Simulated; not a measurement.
# Run report: CuAgS2, single-point calculation (part 1 of 2)

CuAgS2 (4 atoms in the cell), computed with DFT PBE+U, scalar-relativistic, plane waves, PAW, Ueff = 7 eV on Cu atom 2 d, spin-polarised.

The structure was built on a prototype by a generator; it need not be a known phase. It belongs to a series of runs on one base structure; here: random orbitals: pairs, high filling. Figures and captions count atoms from 1; the log counts them from 0 in places.

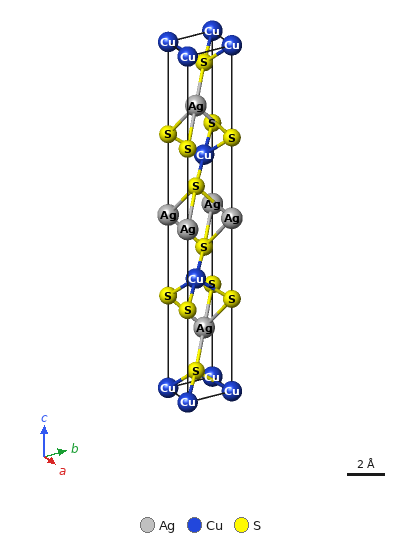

**Figure 1.** The input geometry (ball-and-stick view of the cell 3 times as large as that of the calculation, set on its symmetry axes, seen slightly off an axis). An atom can appear more than once, as a periodic image. Near neighbours in the periodic cell (some may lie outside the picture): Ag has 6 S at 2.86 Å; Cu has 6 S at 2.45 Å; S has 3 Ag at 2.86 Å and 3 Cu at 2.45 Å.

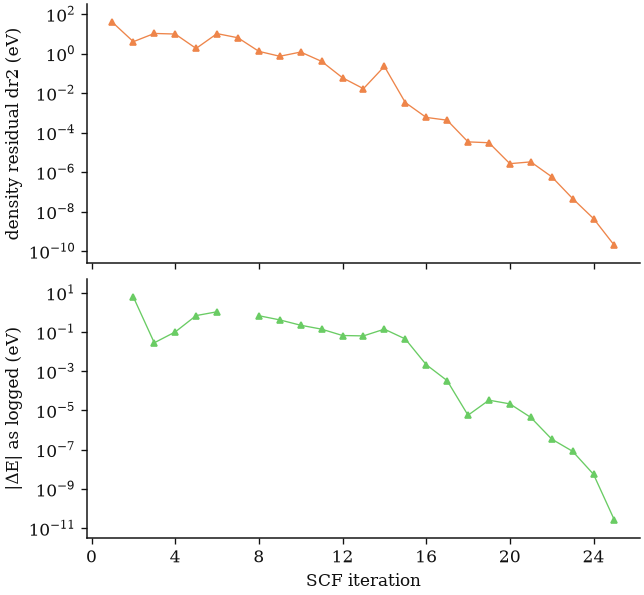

**Figure 2.** Convergence of the self-consistent field: density residual dr2 and size of the energy change against the SCF iteration. The residual falls unevenly and jumps up by a factor of two or more 3 times on the way down.

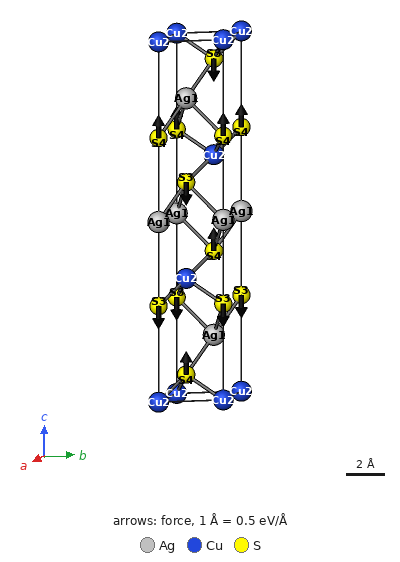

**Figure 3.** Forces on the atoms as black arrows (ball-and-stick view of the cell 3 times as large as that of the calculation, set on its symmetry axes, seen slightly off an axis; atoms are numbered from 1 in the order of the input). The largest act on S3, S4 (0.64 eV/Å). The geometry is not a stationary point of this energy.

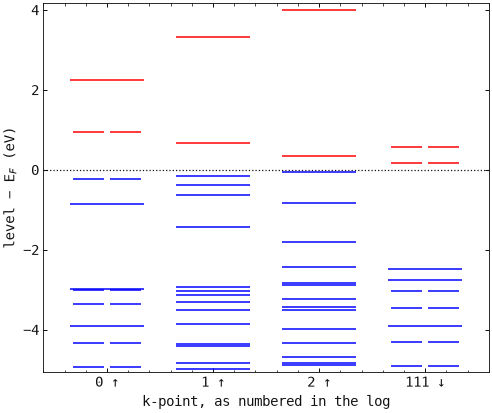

**Figure 4.** Kohn–Sham levels near the Fermi level (dotted) at the few k-points that the log prints; levels within 0.02 eV of each other stand side by side. The system is metallic on the full mesh.

The input and output of the run follow.

### Input file
```yaml
crystal:
  lattice:
    - [1.79858834, 1.03841547, 6.52956203]
    - [-1.79858834, 1.03841547, 6.52956203]
    - [0.0, -2.07683093, 6.52956203]
  atoms:
    - { symbol: Ag, position: [0.5, 0.5, 0.5] }
    - { symbol: Cu, position: [0.0, 0.0, 0.0], spin: 2.0 }
    - { symbol: S, position: [0.2667, 0.2667, 0.2667] }
    - { symbol: S, position: [0.7333, 0.7333, 0.7333] }
basis:
  ecutwfc: 420
  ecutrho_ratio: 4
kpoints:
  mp_grid: { grid: [6, 6, 6] }
hamiltonian:
  xc: pbe
  hubbard:
    sites:
      - { site: 1, l: d, u_eff: 7.0, starting_ns: [{ spin: up, occupation_matrix: s1up }, { spin: down, occupation_matrix: s1down }] }
    occupation_matrices:
      s1up:
        matrix:
          - [0.97, 0.0, 0.0, 0.0, 0.0]
          - [0.0, 0.97, 0.0, 0.0, 0.0]
          - [0.0, 0.0, 0.97, 0.0, 0.0]
          - [0.0, 0.0, 0.0, 0.97, 0.0]
          - [0.0, 0.0, 0.0, 0.0, 0.97]
      s1down:
        matrix:
          - [0.73413, 0.0, 0.41042, 0.0, 0.0]
          - [0.0, 0.73413, 0.0, -0.41042, 0.0]
          - [0.41042, 0.0, 0.25587, 0.0, 0.0]
          - [0.0, -0.41042, 0.0, 0.25587, 0.0]
          - [0.0, 0.0, 0.0, 0.0, 0.97]
    ns_hold: { iters: 5 }
scf:
  occupations: { method: gaussian, width: 0.05 }
  lower_state_search: "off"
  max_iter: 150
output:
  forces: true
  stress: true
  eigenvalues: true
  populations: true
  hubbard: { sites: [{ site: 1, l: d }] }
magnetization:
  spin_polarized: true
```

Launch command:
```bash
dft run input.yaml --threads 2 --pin off --max-ram 3072MiB --backend cpu --events-out ev --progress --plain --runs-dir out
```

### The program's output
```
Warning: crystal.symmetry: narrowed to the stabiliser of the occupation matrices — unitary ops 12 → 2; lowered by the specified shell (site 1, l: d); largest admitted image defect 4.4e-16, smallest excluded 6.2e-1 — at a splitting's scale: the group the occupation matrices' own texture admits
basis.fft_grid_basis auto: the FFT boxes are laid along the combinations [[1, 0, -1], [0, 1, -1], [0, 0, 1]] of the cell's own vectors, 3.597, 3.597 and 6.852 Å long. The dense box has 25×25×48 points. Along the cell's own vectors, as sized, it would have 48×48×48, 3.69 times as many. Of the 12 symmetry operations that the crystal satisfies within crystal.symmetry.tolerance (time reversal apart; of a slab, those that keep its plane) the dense box along the cell's own vectors carries 12, and the one as laid loses 8 of those. basis.fft_grid_basis: typed keeps the cell's own vectors: state it where this run's energies or levels are differenced outside the engine with another run's, or held beside a run that keeps those vectors.
Ag: projections on atomic orbitals take those of the free atom [Ar 3d10] 4s2 4p6 4d10 5s1, of charge +0.00 (hamiltonian.pseudopotentials.projection_atoms); the dataset's partial waves leave at most 1.2e-5 of an orbital's norm unspanned inside its sphere
Cu: projections on atomic orbitals take those of the free atom [Ne] 3s2 3p6 3d10 4s1, of charge +0.00 (hamiltonian.pseudopotentials.projection_atoms); the dataset's partial waves leave at most 2.0e-6 of an orbital's norm unspanned inside its sphere
S: projections on atomic orbitals take those of the free atom [Ne] 3s2 3p4, of charge +0.00 (hamiltonian.pseudopotentials.projection_atoms); the dataset's partial waves leave at most 1.6e-7 of an orbital's norm unspanned inside its sphere
Engine: dft, x86_64-unknown-linux-gnu
Pseudopotentials: kind: paw
Pseudopotential: Ag, paw, valence charge 19, recommended cutoff 420 eV (normal), Ag.paw
Pseudopotential: Cu, paw, valence charge 19, recommended cutoff 420 eV (normal), Cu.paw
Pseudopotential: S, paw, valence charge 6, recommended cutoff 420 eV (normal), S.paw
Functional definition: PBE
  parameter kappa = 0.804
  parameter beta = 0.06672455060314922
  exchange = pbe_x(kappa = kappa, mu = beta*pi^2/3)
  correlation = pbe_c(beta = beta)
Crystal: 4 atoms, lattice volume = 73.171 Å³
Basis set: ecut = 420 eV, 1425 PW (Γ), FFT grids on a1−a3, a2−a3, a3, exchange–correlation on 50×50×96 points (8 copies of the dense FFT grid, shifted against one another)
Bands: 32, of which v1, the nominal top of the filled ones, is band 25 counted from 1 (24 counted from 0)
Symmetry: 2 space group operations
k-points: 112 of 216
Non-local potential: Ag, projectors of the file, l = 0: 3, l = 1: 2, l = 2: 2, l = 3: 1
Non-local potential: Cu, projectors of the file, l = 0: 3, l = 1: 2, l = 2: 3, l = 3: 1
Non-local potential: S, projectors of the file, l = 0: 2, l = 1: 2, l = 2: 2
PAW form: soft (Blöchl's): semilocal exchange-correlation on the pseudo side does not see the compensation charge
PAW one-centre angular grid: Ag, 590 points (default); XC on 64 Gauss nodes
PAW one-centre angular grid: Cu, 590 points (default); XC on 64 Gauss nodes
PAW one-centre angular grid: S, 110 points (default); XC on 64 Gauss nodes
Initial density: superposition of atomic densities (chi_scale 0.1, normalization cell)
Starting moments: Σ|m| = 2 μB on 1 of 4 sites
Initial wavefunctions: pseudopotential atomic-orbital guess
Functional: x = pbe(κ = 0.804, μ = 0.2195149727645171), c = pbe(β = 0.06672455060314922)
```

The run behind this (4 atoms in its input) took 19 s on 2 threads of AMD EPYC 9R14 (Zen 4), with a peak memory of 0.84 GiB. The host was shared, so the time is rough. The program was a development build.
